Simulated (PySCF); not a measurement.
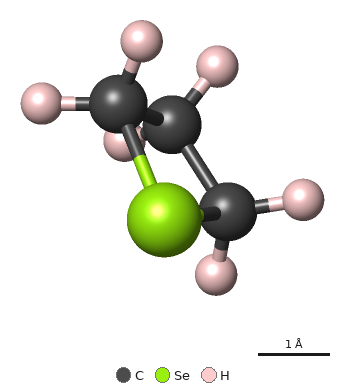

C₃H₆Se, before the relaxation. Style: ball-and-stick. Shown from a free direction.

The start comes from GFN2-xTB.

Computed with PBE0-D3(BJ)/def2-SVP geometry optimisation, gas phase (PySCF 2.14.0, density-fitted response routines).

```xyz
10

C    -0.0768    0.5775   -0.4101
C     1.1941   -0.1611    0.0185
Se    0.1971   -1.6287    0.9077
C    -1.1294   -0.2842    0.2933
H    -0.0918    1.6167   -0.0808
H    -0.2036    0.5638   -1.4922
H     1.8134   -0.5266   -0.7978
H     1.8086    0.3783    0.7365
H    -1.6138    0.1974    1.1407
H    -1.8800   -0.7237   -0.3607
```

Where does the relaxation end?

After 10 geometry steps the energy has fallen by 0.046 eV. Largest force component: 0.44 eV/Å at the start, 0.0021 eV/Å at the end. Se3 moves most after the best rigid fit: 0.32 Å. Largest moves by element: Se 0.32 Å, H 0.27 Å, C 0.07 Å. Among the contacts that change: C1–H5 1.090 → 1.103 Å, Se3–C4 1.986 → 1.978 Å, C2–Se3 1.985 → 1.978 Å. Bond angles that change, for instance: Se3–C4–H10 111.9° → 114.6°, C1–C4–Se3 93.7° → 91.3°, C2–C1–H5 112.8° → 115.0°. The run took of the order of 70 core-seconds on a shared host.

History of the run:

```csv
step,"E − E(0), eV","largest force component, eV/Å"
0,0.0000,0.4356
1,-0.0222,0.0895
2,-0.0233,0.0342
3,-0.0240,0.0324
4,-0.0249,0.0622
5,-0.0295,0.2213
6,-0.0340,0.2752
7,-0.0423,0.1871
8,-0.0458,0.0653
9,-0.0464,0.0110
10,-0.0465,0.0021
```

Final geometry:

```xyz
10

C    -0.0810    0.5394   -0.4636
C     1.1929   -0.1436    0.0473
Se    0.1665   -1.7386    0.6088
C    -1.1228   -0.2666    0.3210
H    -0.1206    1.6304   -0.3070
H    -0.1984    0.3506   -1.5414
H     1.9762   -0.3422   -0.6964
H     1.6365    0.3481    0.9252
H    -1.3992    0.1869    1.2839
H    -2.0324   -0.5551   -0.2227
```

After the run, drawn alike:

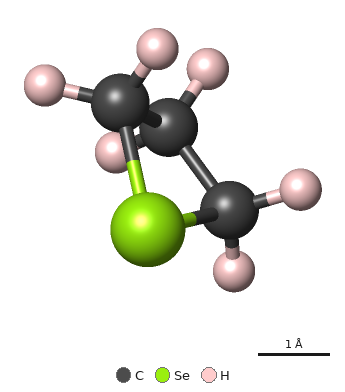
